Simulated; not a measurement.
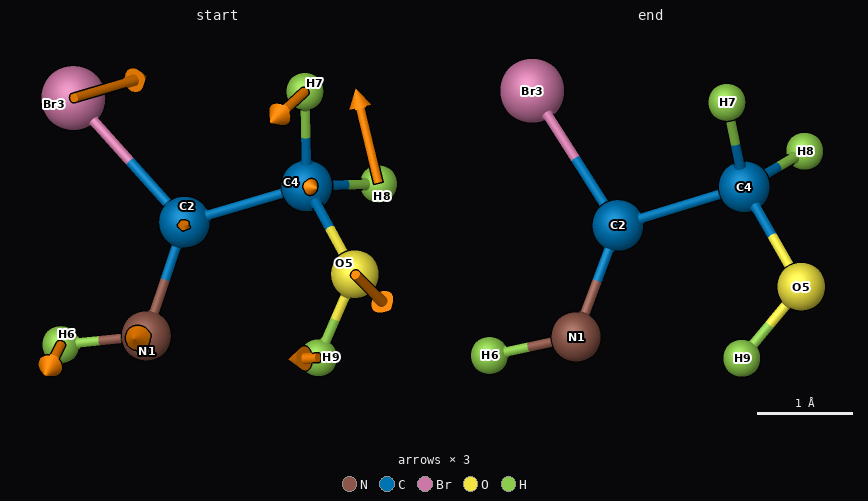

The structure of C2H4BrNO (coarse preliminary run) before (left) and after (right) a relaxation, at one scale. The orange arrows give the displacements, 3 times their true length.

The picture is a ball-and-stick view, seen at a tilt.

The start comes from a force field.

The calculation used an electronic-structure code, RKS PBE-D4/def2-SVP.

Input
```yaml
crystal:
  periodic: [false, false, false]
  atoms:
    - {symbol: N, position_ang: [0.998200, 1.121000, 0.062600]}
    - {symbol: C, position_ang: [0.632300, -0.091700, 0.103000]}
    - {symbol: Br, position_ang: [1.978800, -1.330400, 0.499600]}
    - {symbol: C, position_ang: [-0.697500, -0.546000, -0.198600]}
    - {symbol: O, position_ang: [-1.717600, 0.436500, 0.131000]}
    - {symbol: H, position_ang: [1.949100, 1.263900, 0.276100]}
    - {symbol: H, position_ang: [-0.971900, -1.463700, 0.371400]}
    - {symbol: H, position_ang: [-0.814500, -0.749700, -1.272000]}
    - {symbol: H, position_ang: [-1.268400, 1.313800, 0.009900]}
basis:
  gaussian: {orbitals: def2-SVP}
hamiltonian: {xc: pbe, dispersion: d4}
relax: {f_tol: 0.03, max_steps: 200}
```

### Summarise the run.

After 9 geometry steps the energy has fallen by 44.4 kJ/mol. The largest force component goes from 3.5 to 0.029 eV/Å. Br3 moves most after the best rigid fit: 0.44 Å. Largest moves by element: Br 0.44 Å, H 0.35 Å, O 0.31 Å, N 0.24 Å, C 0.07 Å. Near-neighbour distances that change, for instance: C2–C4 1.437 → 1.511 Å, C2–Br3 1.872 → 1.945 Å, C4–O5 1.454 → 1.393 Å, N1–H6 0.985 → 1.029 Å. Bond angles that change, for instance: N1–C2–Br3 115.6° → 125.4°, O5–C4–H7 105.5° → 112.3°, Br3–C2–C4 120.1° → 114.1°. Among other motions, groups turn about C4–O5 by about 30°, C2–C4 by about 30°. The run took of the order of 40 core-seconds on a shared host.
